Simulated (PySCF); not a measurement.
**C5H7FO3 (SMILES O=C1OCC[C@H](CF)O1): density, localisation and related maps**

Input

```
{"job": {"kind": "nmr", "xc": "PBE0", "basis": "pcSseg-1"}, "charge": 0, "multiplicity": 1}
O     -1.504342     2.821647    -0.026138
C     -1.102454     1.699700    -0.017928
O     -1.886555     0.695022     0.368893
C     -1.353303    -0.614190     0.525959
C     -0.383619    -0.934022    -0.603698
C      0.695065     0.148278    -0.635178
C      1.844915    -0.095770     0.352216
F      1.399861    -0.443321     1.600021
O      0.154143     1.450812    -0.422357
H     -0.861770    -0.685212     1.501145
H     -2.218312    -1.280558     0.513710
H     -0.926059    -0.934209    -1.551330
H      0.068867    -1.912377    -0.451810
H      1.159149     0.195324    -1.630491
H      2.472504    -0.920560     0.001561
H      2.434311     0.818381     0.464014
```

Launched as:

```sh
OMP_NUM_THREADS=1 python probes_run.py task.json out
```

Geometry: GFN2-xTB.

Computed with PySCF 2.14.0, PBE0/pcSseg-1, SCF density, gas phase, non-relativistic.

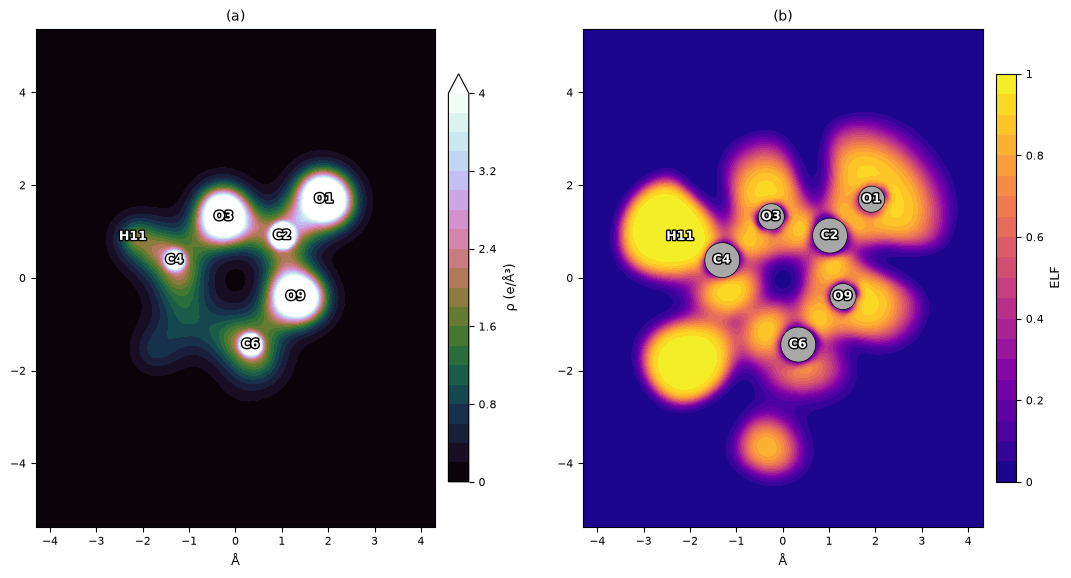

Figure 1. (a) total electron density; (b) electron localisation function on the plane of atoms O3, C2 and O9. Grey discs cover the atomic cores in the ELF map.

What does the map show?

The section cuts through O, C and H sites. C–O (1.19 Å): ρ is about 3.4 e/Å³ halfway; the ELF peaks at about 0.85 between the atoms; a multiple bond. C–H (1.09 Å): ρ at the midpoint is about 2.1 e/Å³; the ELF climbs to about 1 towards the hydrogen, as it does in any bond to H; an ordinary covalent bond to hydrogen. C–O (1.33 Å): ρ at the midpoint is about 2.5 e/Å³; the ELF peaks at about 0.90 between the atoms (a shared but strongly polarised pair). The ELF also peaks beside O9, O1 and O3, away from the bonds: lone-pair regions.

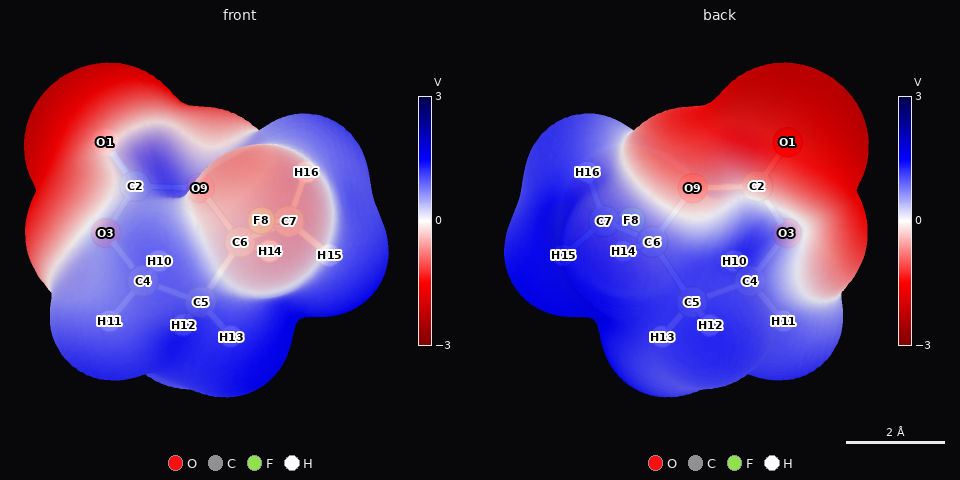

Figure 2. The electrostatic potential painted on the density surface at 0.002 e/bohr³, seen from the front and from behind; red is negative and blue positive.

Where is the surface potential most negative and most positive?

The most negative region (about −2.1 V) lies over O1, the most positive (about +1.6 V) over C6, C7, H14 and H15. O1 is a likely acceptor of a hydrogen bond.

Run time: the PBE0/pcSseg-1 NMR shielding run behind this (16 atoms in its input) took 25 s of wall time on one thread of Intel Xeon 6975P-C, with a peak memory of 1 GiB. The host was shared, so the time is rough.
